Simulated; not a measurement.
# The crystal structure of PtSe₂

PtSe₂, cubic, space group Fm3̄m (No. 225), a = 6.291 Å. Cell and atoms were relaxed with PBE.

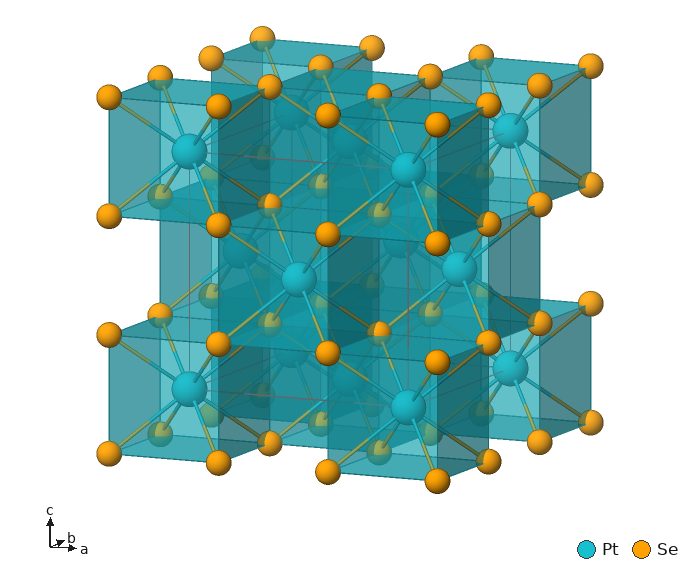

The Pt atoms sit inside the shaded polyhedra. The frame is the conventional cell. Atoms beyond the cell are drawn where they complete the neighbours of those inside.

Each Pt has eight Se neighbours, 2.72 Å away, at the corners of a regular cube. The PtSe₈ cubes share edges with one another. Each Se is bound to four Pt. The bonds link all atoms into one three-dimensional net.

With 4 formula units in a cell of 249.0 Å³ the density is 9.42 g/cm³. The structure was constructed for the calculation and doesn't come from an experiment.

Run time: 16 s on 2 threads of Arm Neoverse V1, shared host (cell relaxation, PBE, PtSe2, 3 atoms, k-mesh 12×12×12, cutoff 420 eV).
